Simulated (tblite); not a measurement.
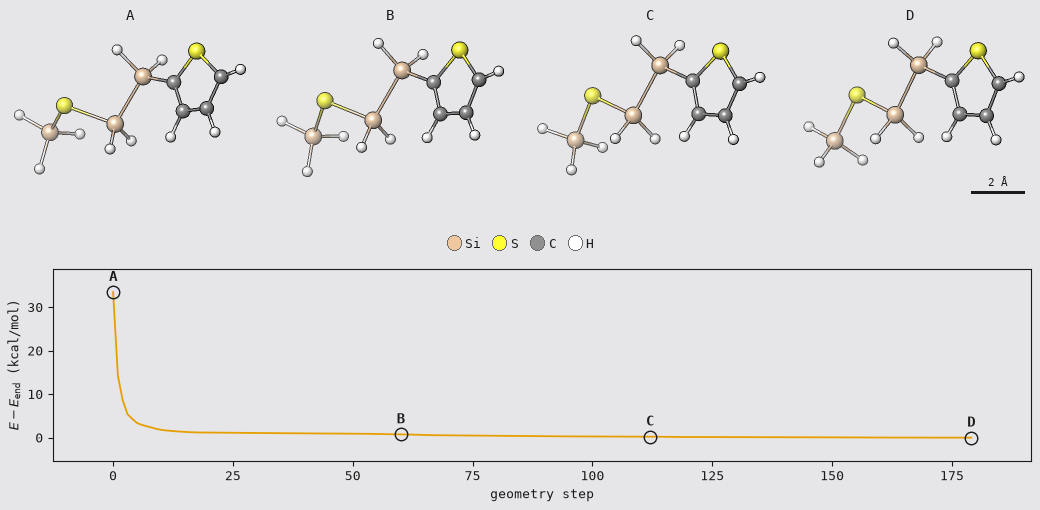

Frames of a relaxation of C4H10S2Si3, marked on the history of the run. Style: ball-and-stick. Shown from a free direction.

The calculation used GFN2-xTB geometry optimisation, gas phase in tblite 0.8.0. 

**Describe the path.**

An H atom moves most after the best rigid fit: 1.08 Å. Largest moves by element: H 1.08 Å, S 1.02 Å, Si 0.49 Å, C 0.37 Å. Near-neighbour distances that change, for instance: C–S 1.889 → 1.717 Å, C–S 1.611 → 1.734 Å, Si–Si 2.211 → 2.308 Å, C–C 1.338 → 1.411 Å. Among the angles between lasting bonds that change: C–C–S 96.9° → 111.9°, S–C–H 133.0° → 119.5°, Si–Si–C 116.6° → 106.4°. Among other motions, torsion angles change about S–Si by about 40°, Si–Si by about 30°. Over 179 geometry steps the energy falls by 33.5 kcal/mol. From step 0 to 60: an H atom moves most (0.43 Å), energy −32.7 kcal/mol. From step 60 to 112: an S atom moves most (0.56 Å), energy −0.52 kcal/mol. From step 112 to 179: H atoms move most (0.60 Å), energy −0.23 kcal/mol.

```
step  E − E(0), kcal/mol
   0                0.00
   1              -19.28
   2              -24.88
   3              -28.09
   4              -29.16
   5              -30.13
   6              -30.56
   7              -30.87
   8              -31.16
   9              -31.47
  10              -31.69
  19              -32.31
  28              -32.41
  37              -32.48
  46              -32.55
  54              -32.62
  63              -32.81
  72              -33.00
  81              -33.10
  90              -33.18
  99              -33.21
 108              -33.24
 117              -33.33
 126              -33.36
 135              -33.38
 143              -33.40
 152              -33.44
 161              -33.47
 170              -33.48
 179              -33.50
```

Run time: the GFN2-xTB geometry optimisation behind this (19 atoms in its input) took 4.2 s of wall time on one thread of Arm Neoverse N1, with a peak memory of 0.18 GiB. The host was shared, so the time is rough.
